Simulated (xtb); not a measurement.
Energy and gradient calculation, with input and output: Sn₂H₆

System: Sn₂H₆, multiplicity 3.
Method: GFN2-xTB (xtb 6.7.1).

The geometry is that of the parent species in another charge or spin state. The geometry comes from this level: GFN2-xTB.

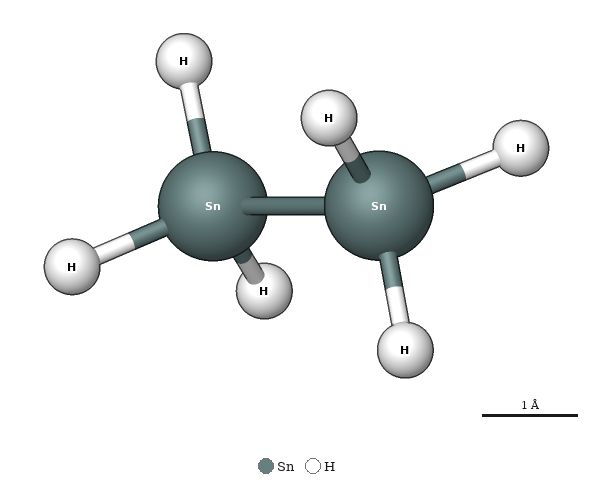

Fig. 1: The structure (ball-and-stick view, seen at a tilt). Sticks mark near contacts. Bond lengths as drawn: H–Sn 1.66 Å and Sn–Sn 2.71 Å.

**Key numbers**

| quantity | value |
| --- | --- |
| outcome | converged |
| electrons treated | 14 |
| total energy | −7.039743 hartree |
| dispersion energy | −0.004286 hartree |
| basis functions | 26 |
| largest force | 1.811 eV/Å |
| dipole moment | 0.00 D |
| hardware | 1 thread of Arm Neoverse V2, 112 GiB of memory available, shared host |
| peak memory | 0.071 GiB |

**The input (struc.tmol)**
```
$coord
     -1.598689404172      1.493356069986     -1.334184438508  sn
     -4.398866678381      1.827289573468      0.055444564497  h
     -0.485980867470      4.404743726629     -1.745880172019  h
     -2.190173681180      0.378153094799     -4.213408956511  h
      1.598576020605     -1.493790706994      1.333976568635  sn
      4.375150615517     -1.881959350254     -0.088703744290  h
      0.457200338592     -4.384882705059      1.805009702459  h
      2.242802553751     -0.342909702575      4.187765372999  h
$end
```

Launched with:
```bash
xtb struc.tmol --json --grad --gfn 2 --uhf 2 -P 1 | tee struc.out
```

**Output**
```
* xtb version 6.7.1
   ID    Z sym.   atoms
    1   50 sn     1, 5
    2    1 h      2-4, 6-8

           -------------------------------------------------
          |                Calculation Setup                |
           -------------------------------------------------

          program call               : xtb struc.tmol --json --grad --gfn 2 --uhf 2 -P 1
          coordinate file            : struc.tmol
          omp threads                :                     1

           -------------------------------------------------
          |                 G F N 2 - x T B                 |
           -------------------------------------------------

      * Hamiltonian:
        H0-scaling (s, p, d)           1.850000    2.230000    2.230000
        zeta-weighting                 0.500000
      * Dispersion:
        s8                             2.700000
        a1                             0.520000
        a2                             5.000000
        s9                             5.000000
      * Repulsion:
        kExp                           1.500000    1.000000
        rExp                           1.000000
      * Coulomb:
        alpha                          2.000000
        third order                    shell-resolved
        anisotropic                    true
        a3                             3.000000
        a5                             4.000000
        cn-shift                       1.200000
        cn-exp                         4.000000
        max-rad                        5.000000

          ...................................................
          :                      SETUP                      :
          :.................................................:
          :  # basis functions                  26          :
          :  # atomic orbitals                  24          :
          :  # shells                           12          :
          :  # electrons                        14          :
          :  max. iterations                   250          :
          :  Hamiltonian                  GFN2-xTB          :
          :  restarted?                      false          :
          :  GBSA solvation                  false          :
          :  PC potential                    false          :
          :  electronic temp.          300.0000000     K    :
          :  accuracy                    1.0000000          :
          :  -> integral cutoff          0.2500000E+02      :
          :  -> integral neglect         0.1000000E-07      :
          :  -> SCF convergence          0.1000000E-05 Eh   :
          :  -> wf. convergence          0.1000000E-03 e    :
          :  Broyden damping             0.4000000          :
          :  net charge                          0          :
          :  unpaired electrons                  2          :
          ...................................................

 iter      E             dE          RMSdq      gap      omega  full diag
   1     -7.0500692 -0.705007E+01  0.170E+01    1.24       0.0  T
   2     -7.0633756 -0.133065E-01  0.898E+00    0.58       1.0  T
   3     -7.0577895  0.558615E-02  0.253E+00    0.88       1.0  T
   4     -7.0659791 -0.818965E-02  0.509E-01    0.60       1.0  T
   5     -7.0661158 -0.136712E-03  0.381E-02    0.56       1.0  T
   6     -7.0661157  0.169612E-06  0.184E-02    0.56       1.9  T
   7     -7.0661160 -0.290791E-06  0.500E-03    0.56       7.1  T
   8     -7.0661160 -0.168246E-07  0.299E-03    0.56      11.8  T
   9     -7.0661160 -0.461643E-08  0.775E-04    0.56      45.6  T
  10     -7.0661160 -0.647953E-10  0.348E-05    0.56    1016.5  T

   *** convergence criteria satisfied after 10 iterations ***

         #    Occupation            Energy/Eh            Energy/eV
      -------------------------------------------------------------
         1        2.0000           -0.8060817             -21.9346
         2        2.0000           -0.7671375             -20.8749
         3        2.0000           -0.4633017             -12.6071
         4        2.0000           -0.4632839             -12.6066
         5        2.0000           -0.4540277             -12.3547
         6        2.0000           -0.4540098             -12.3542
         7        1.0000           -0.4234389             -11.5224
         8        1.0000           -0.2315565              -6.3010 (HOMO)
         9        0.0000           -0.2110149              -5.7420 (LUMO)
        10        0.0000           -0.2109907              -5.7413
        11                         -0.1697167              -4.6182
        12                         -0.1697103              -4.6181
        13                         -0.1461228              -3.9762
       ...                                ...                  ...
        24                          0.9596908              26.1145
      -------------------------------------------------------------
                  HL-Gap            0.0205415 Eh            0.5590 eV
             Fermi-level           -0.3300042 Eh           -8.9799 eV

 transition dipole moment (au) for excitation:           7           8
     X       Y       Z
   1.8236  -1.7037   1.5212  total (au/Debye):    2.923   7.429
 dE (eV)             :    5.221
 oscillator strength :  0.15453E+01

 SCC (total)                   0 d,  0 h,  0 min,  0.003 sec
 SCC setup                      ...        0 min,  0.000 sec (  1.663%)
 Dispersion                     ...        0 min,  0.000 sec (  0.725%)
 classical contributions        ...        0 min,  0.000 sec (  0.169%)
 integral evaluation            ...        0 min,  0.000 sec ( 12.772%)
 iterations                     ...        0 min,  0.001 sec ( 46.651%)
 molecular gradient             ...        0 min,  0.001 sec ( 19.525%)
 printout                       ...        0 min,  0.001 sec ( 18.200%)

         :::::::::::::::::::::::::::::::::::::::::::::::::::::
         ::                     SUMMARY                     ::
         :::::::::::::::::::::::::::::::::::::::::::::::::::::
         :: total energy              -7.039742507357 Eh    ::
         :: gradient norm              0.094677729153 Eh/a0 ::
         :: HOMO-LUMO gap              0.558963640520 eV    ::
         ::.................................................::
         :: SCC energy                -7.066112231091 Eh    ::
         :: -> isotropic ES            0.001693796034 Eh    ::
         :: -> anisotropic ES          0.003663753970 Eh    ::
         :: -> anisotropic XC         -0.000754936226 Eh    ::
         :: -> dispersion             -0.004286468426 Eh    ::
         :: repulsion energy           0.026369723733 Eh    ::
         :: add. restraining           0.000000000000 Eh    ::
         :: total charge              -0.000000000037 e     ::
         :::::::::::::::::::::::::::::::::::::::::::::::::::::

           -------------------------------------------------
          |                Property Printout                |
           -------------------------------------------------

    * Orbital Energies and Occupations

         #    Occupation            Energy/Eh            Energy/eV
      -------------------------------------------------------------
         1        2.0000           -0.8060817             -21.9346
         2        2.0000           -0.7671375             -20.8749
         3        2.0000           -0.4633017             -12.6071
         4        2.0000           -0.4632839             -12.6066
         5        2.0000           -0.4540277             -12.3547
         6        2.0000           -0.4540098             -12.3542
         7        1.0000           -0.4234389             -11.5224
         8        1.0000           -0.2315565              -6.3010 (HOMO)
         9        0.0000           -0.2110149              -5.7420 (LUMO)
        10        0.0000           -0.2109907              -5.7413
        11                         -0.1697167              -4.6182
        12                         -0.1697103              -4.6181
        13                         -0.1461228              -3.9762
        14                         -0.0747559              -2.0342
        15                         -0.0546682              -1.4876
        16                         -0.0546636              -1.4875
        17                          0.1865044               5.0750
        18                          0.1865127               5.0753
        19                          0.3934730              10.7069
       ...                                ...                  ...
        24                          0.9596908              26.1145
      -------------------------------------------------------------
                  HL-Gap            0.0205415 Eh            0.5590 eV
             Fermi-level           -0.3300042 Eh           -8.9799 eV

     #   Z          covCN         q      C6AA      α(0)
     1  50          3.762     0.122   328.759    33.066
     2   1          0.934    -0.041     3.866     3.074
     3   1          0.934    -0.041     3.865     3.074
     4   1          0.934    -0.041     3.864     3.074
     5  50          3.762     0.122   328.759    33.066
     6   1          0.934    -0.041     3.866     3.074
     7   1          0.934    -0.041     3.865     3.074
     8   1          0.934    -0.040     3.864     3.073

 Mol. C6AA /au·bohr⁶  :       2301.732085
 Mol. C8AA /au·bohr⁸  :     199747.168561
 Mol. α(0) /au        :         84.574640

Wiberg/Mayer (AO) data.
largest (>0.10) Wiberg bond orders for each atom

 ---------------------------------------------------------------------------
     #   Z sym  total        # sym  WBO       # sym  WBO       # sym  WBO
 ---------------------------------------------------------------------------
     1  50      2.463 --     2      0.799     3      0.799     4      0.799
     2   1      0.972 --     1      0.799
     3   1      0.972 --     1      0.799
     4   1      0.972 --     1      0.799
     5  50      2.463 --     8      0.799     7      0.799     6      0.799
     6   1      0.972 --     5      0.799
     7   1      0.972 --     5      0.799
     8   1      0.972 --     5      0.799
 ---------------------------------------------------------------------------

Topologies differ in total number of bonds
Writing topology from bond orders to xtbtopo.mol

molecular dipole:
                 x           y           z       tot (Debye)
 q only:        0.000       0.000       0.000
   full:        0.000      -0.000       0.000       0.000
molecular quadrupole (traceless):
                xx          xy          yy          xz          yz          zz
 q only:       -0.073       0.468      -0.009      -0.416       0.390       0.082
  q+dip:       -0.977       6.335      -0.113      -5.654       5.284       1.090
   full:       -0.446       2.882      -0.053      -2.569       2.400       0.499

           -------------------------------------------------
          | TOTAL ENERGY               -7.039742507357 Eh   |
          | GRADIENT NORM               0.094677729153 Eh/α |
          | HOMO-LUMO GAP               0.558963640520 eV   |
           -------------------------------------------------

------------------------------------------------------------------------
------------------------------------------------------------------------
 total:
 *  cpu-time:     0 d,  0 h,  0 min,  0.009 sec
 * ratio c/w:     1.000 speedup
 SCF:
 *  cpu-time:     0 d,  0 h,  0 min,  0.003 sec
 * ratio c/w:     1.000 speedup
```

**Standard error**
```
normal termination of xtb
```

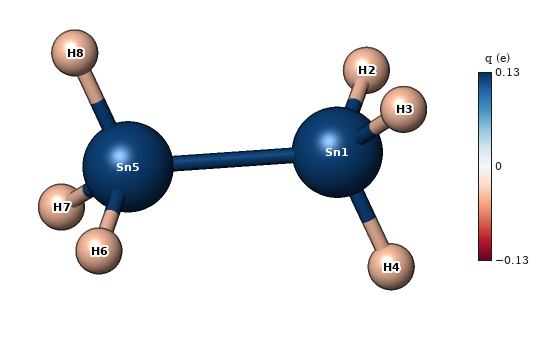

Fig. 2: Mulliken charges, as the colour of each atom (ball-and-stick view, seen at a tilt; atoms are numbered from 1 in the order of the input). By element: Sn +0.12 and H −0.04 e.
